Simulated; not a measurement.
Structure (in its standard cell), the input geometry of an electronic-structure calculation (not necessarily at equilibrium):

```cif
data_structure
_symmetry_space_group_name_H-M 'P 1'
_symmetry_Int_Tables_number 1
_cell_length_a 3.2957
_cell_length_b 11.1389
_cell_length_c 4.5053
_cell_angle_alpha 90.000
_cell_angle_beta 90.000
_cell_angle_gamma 90.000
_cell_volume 165.39
loop_
_atom_site_label
_atom_site_type_symbol
_atom_site_fract_x
_atom_site_fract_y
_atom_site_fract_z
_atom_site_occupancy
P1 P 0.00000 0.59396 0.58693 1
P2 P 0.50000 0.90604 0.41307 1
P3 P 0.50000 0.59396 0.91307 1
P4 P 0.00000 0.90604 0.08693 1
P5 P 0.50000 0.09396 0.58693 1
P6 P 0.00000 0.40604 0.41307 1
P7 P 0.00000 0.09396 0.91307 1
P8 P 0.50000 0.40604 0.08693 1
```

Q: Predict the [001] zone-axis pattern (200 kV, kinematic, B = 1 Å²).

A: The spots form a rectangular net whose two shortest vectors correspond to d = 5.57 Å and 1.65 Å, 90.0° apart. They are 0 2 0 and 2 0 0. The pattern has symmetry 2mm. The lattice centring (C) removes all reflections that break h + k = 2n; a glide plane extinguishes reflections such as 1 -1 0, 1 1 0, 1 -3 0; reflections such as 0 8 0, 2 -8 0, 2 8 0 are allowed by the space group alone, but for these atoms absent or too weak to see.

Strongest reflections with d > 0.80 Å, one of each family (|F|² from tabulated Gaussian fits of the electron scattering factors, times a small damping for the curvature of the Ewald sphere):

| hkl | d (Å) | I (strongest = 100) |
| --- | --- | --- |
| 0 4 0 | 2.785 | 100 |
| 0 2 0 | 5.569 | 67 |
| 0 6 0 | 1.856 | 63 |
| 2 0 0 | 1.648 | 51 |
| 2 6 0 | 1.232 | 16 |
| 2 4 0 | 1.418 | 16 |

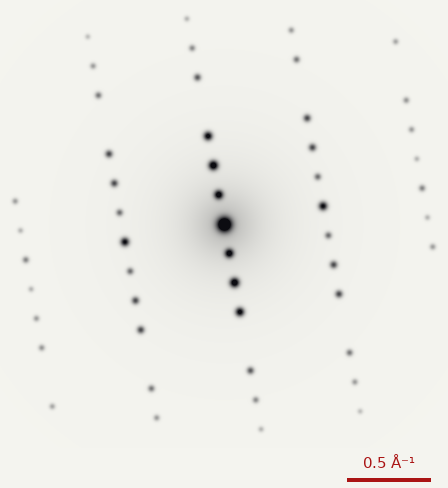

Calculated pattern, seen from the source side with [001] pointing towards the source.

Time and hardware: the HSE06 single point behind this (4 atoms in its input) took 5.5 min (wall time) on 4 threads (processor not recorded). The program was a development build.
